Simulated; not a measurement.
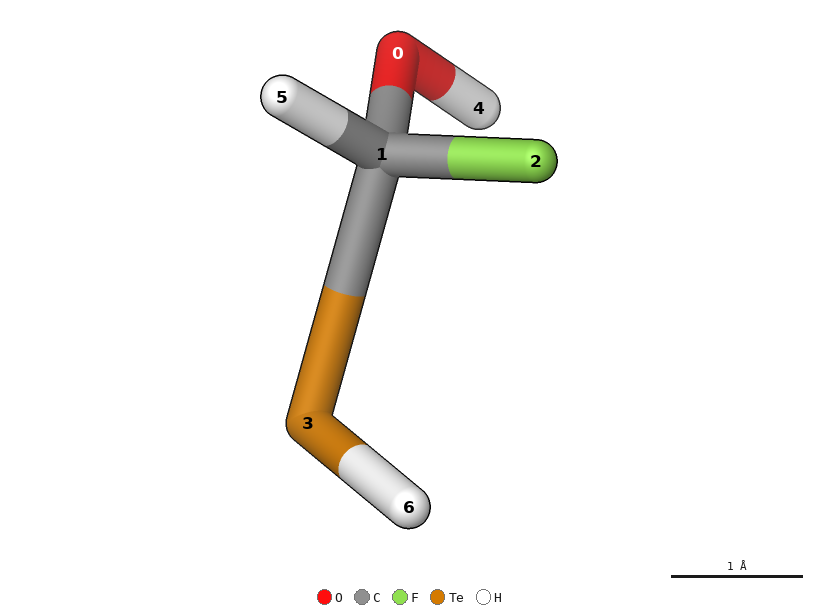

The picture shows the input geometry. Atoms are numbered from 0, in the order of the input.

Input:

```yaml
crystal:
  periodic: [false, false, false]
  atoms:
    - {symbol: O, position_ang: [0.368951, -0.631465, 1.365493]}
    - {symbol: C, position_ang: [0.112245, 0.284892, 0.395674]}
    - {symbol: F, position_ang: [-1.212752, 0.626327, 0.365405]}
    - {symbol: Te, position_ang: [0.667663, -0.484411, -1.583519]}
    - {symbol: H, position_ang: [-0.072133, -1.460141, 1.142186]}
    - {symbol: H, position_ang: [0.689295, 1.181006, 0.617739]}
    - {symbol: H, position_ang: [-0.491970, 0.415891, -2.348778]}
basis:
  gaussian: {orbitals: def2-SVP}
hamiltonian: {xc: {name: r2SCAN}}
md: {timestep: 0.5 fs, n_steps: 50, ensemble: nve, temperature: 300, initial_velocities: maxwell_boltzmann, seed: 992}
```

Command:

```sh
dft run in.yaml --threads 2 --pin off --events-out ev --progress --plain --max-ram 4352MiB
```

Output (its end):

```
mean field -13137.65705054 eV, -482.7999915836 hartree, gradient 2.0e-5 eV, S^2 0.000000; 1 other end points of the search recorded, 0 dependent functions left out
the calculation of the forces begins
reference -13137.65705791 eV, -482.7999918546 hartree; 25, 25 occupied and 58, 58 virtual orbitals, 943 factors
md step    50: t =    25.00 fs  T =   124.3 K  F+E_penalty+E_count = -13137.65705054 eV  E_kin = 0.080339 eV  conserved = -13137.57671126 eV  (29 SCF iters)
Total energy: -13137.65705791 eV, -482.7999918546 hartree
Atom 0 at     0.394278    -0.658854     1.367132 Å, force     0.531999     1.962082     0.040240 eV/Å
Atom 1 at     0.163946     0.301058     0.421143 Å, force    -1.034013     0.361299     0.068111 eV/Å
Atom 2 at    -1.228620     0.619266     0.305485 Å, force     1.524941    -0.157253     0.539119 eV/Å
Atom 3 at     0.662137    -0.482316    -1.577334 Å, force     0.185438    -0.001545    -0.361028 eV/Å
Atom 4 at    -0.107309    -1.407428     1.092433 Å, force    -0.790074    -1.443616    -0.312278 eV/Å
Atom 5 at     0.739127     1.234428     0.667559 Å, force    -0.509329    -0.667609    -0.075673 eV/Å
Atom 6 at    -0.526049     0.419794    -2.331907 Å, force     0.091039    -0.053359     0.101510 eV/Å
Dipole moment:     0.067470    -0.084669    -0.018908 e Å
```

The calculation finished and met its thresholds.

Run time: the run behind this (7 atoms in its input) needed 68 s (wall time) on 2 threads of AMD EPYC 9R14. The host was shared, so the time is rough. The program was a development build.
